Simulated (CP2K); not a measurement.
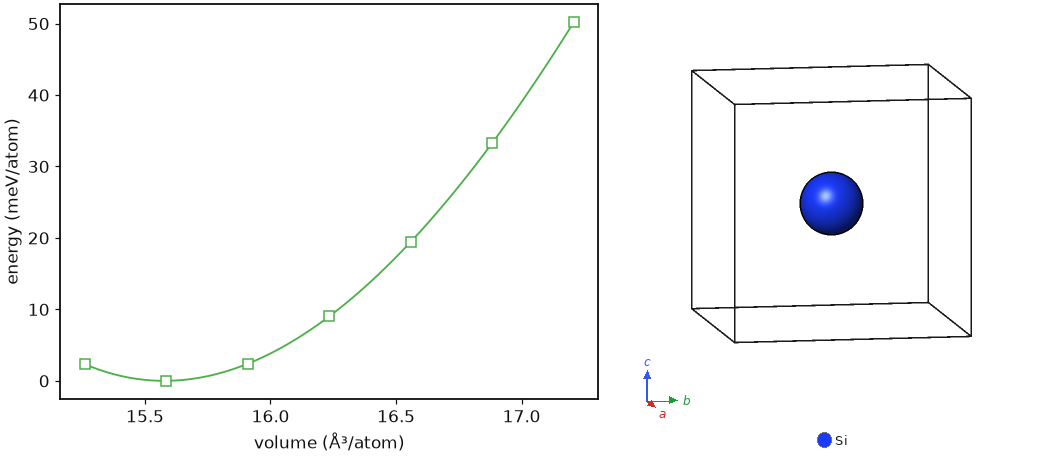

Figure. Energy against volume for Si, space group Pm-3m (No. 221). The conventional cell is drawn beside the plot.

A third-order Birch–Murnaghan fit gives V0 = 15.58 Å³/atom, B0 = 112 GPa and B′ = 4.2. The energy is 2.33 meV/atom at volume 15.26 Å³/atom and 50.24 meV/atom at 17.21 Å³/atom; the lowest computed point is at volume 15.59 Å³/atom (0.00 meV/atom).

Calculation (CP2K 2026.2): DFT in Gaussian orbitals with a plane-wave density, no spin polarisation; energies at scaled volumes of the given cell, shape and fractions fixed, counted from the fit's minimum, third-order Birch-Murnaghan fit. Level: LDA.

```csv
setting,value
k mesh,10×10×10
occupations,Fermi–Dirac
smearing width,0.0259 eV
potentials,GTH PADE with UZH TZVP basis
density cutoff,6123 eV
program settings,"ngrids 5, basis sets Si TZVP-MOLOPT-PBE-GTH-q4, cutoff ry 450 Ry, rel cutoff ry 60 Ry"
```

The given structure:
```yaml
crystal:
  lattice:
    - [2.53211, 0.00000, 0.00000]
    - [0.00000, 2.53211, 0.00000]
    - [0.00000, 0.00000, 2.53211]
  atoms:
    - { symbol: Si, position: [0.50000, 0.50000, 0.50000] }
```

Run time: the LDA equation of state behind this took 61 s of wall time on one thread of AMD EPYC 9R45 (Zen 5). The host was shared, so the time is rough.
